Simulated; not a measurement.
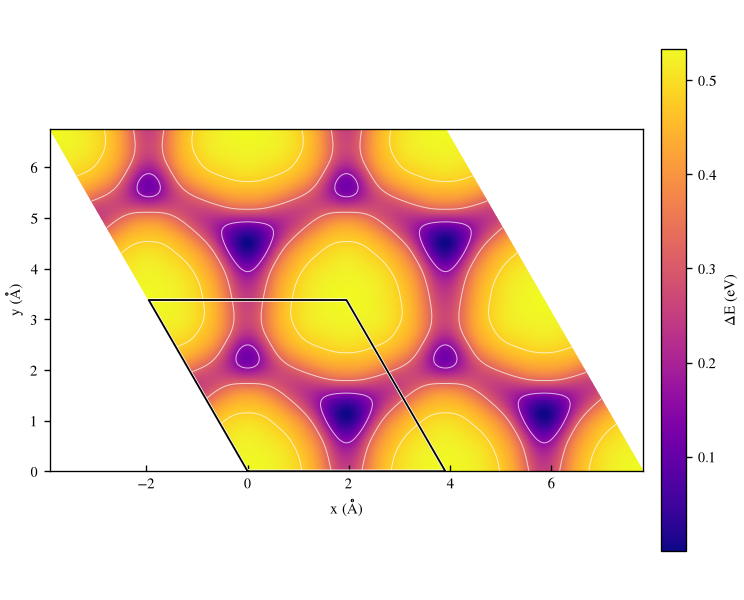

Li on a two-dimensional sheet of HfTe₂ of the 1T type (3 atoms of substrate and one adsorbate in a 1 × 1 cell). Li is moved over the surface cell; relaxed at each place: the height of the adsorbate's atoms; substrate rigid; the origin of the map has the adsorbate above Te2. Places are given modulo a cell vector. The map is drawn in real space over the plane of the surface. The scan uses a 6 × 6 grid; 10 points were computed and 26 follow by symmetry. All energies are given in eV relative to the lowest grid point. With one adsorbate in each 1 × 1 cell, its nearest image is 3.9 Å away, so neighbouring adsorbates interact. This map comes from DFT PBE+D3(BJ), scalar-relativistic, plane waves, PAW. Settings: cutoff 420 eV, k-mesh 9×9×1, gaussian smearing 0.1 eV, spin-polarised.

Drawn: a smooth colour map with a few white contour lines, the outline of one cell of the 2 × 2 shown. Between grid points the surface is interpolated.

The lowest grid point is at a threefold hollow over a second-layer Hf atom, (4/6, 2/6) of the cell vectors. A higher local minimum lies near a threefold hollow over a third-layer Te atom, (2/6, 4/6) of the cell vectors (0.115 eV above the lowest at that grid point). The highest grid point, the top site over a surface Te atom, (0/6, 0/6) of the cell vectors, lies 0.533 eV above the lowest. On the interpolated surface the easiest way out of the lowest well to the well at a threefold hollow over a third-layer Te atom, (2/6, 4/6) of the cell vectors passes a barrier of about 0.27 eV. At the lowest point the adsorbate has 3 Te at 2.67 Å as nearest neighbours, at the highest 1 Te at 2.70 Å. Its relaxed height above the top atom is 1.44 Å at the lowest and 2.70 Å at the highest point.

Li is replaced by Na; all else is set up alike.

### How does the landscape change?

The lowest place stays at a threefold hollow over a second-layer Hf atom, (4/6, 2/6) of the cell vectors. The span from the lowest to the highest grid point shrinks from 0.533 to 0.186 eV. The easiest pass out of the lowest well goes from about 0.27 to about 0.063 eV on the interpolated surfaces. Higher wells of the new map: a threefold hollow over a third-layer Te atom, (2/6, 4/6) of the cell vectors, 0.027 eV up (that grid point lay 0.115 eV up before). In the new map: at the lowest point the adsorbate has 3 Te at 3.20 Å as nearest neighbours, at the highest 1 Te at 3.11 Å. Its relaxed height above the top atom is 2.27 Å at the lowest and 3.11 Å at the highest point.

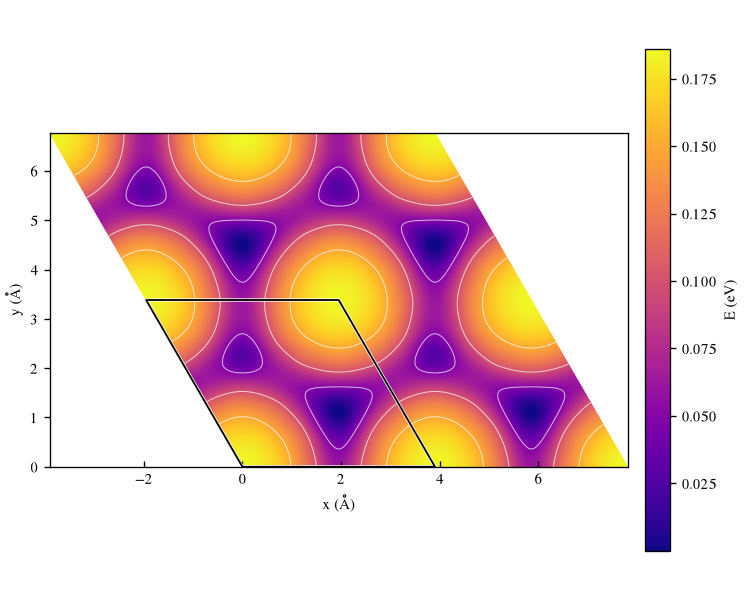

The map after the change, on a colour scale of its own. In the figure: a smooth colour map with a few white contour lines, the outline of one cell of the 2 × 2 shown. Between grid points the surface is interpolated.

PAW datasets: the set soft_1.

Of two timed runs behind this (inputs of 4 atoms), the shorter took 35 min of wall time and the longer 58 min, on one thread of Arm Neoverse V1. Launch command: `dft run input.yaml --threads 1 --pin off --max-ram 3072MiB --backend cpu --events-out ev --progress --plain --runs-dir out`. The hosts were shared with other jobs. The program was a development build.
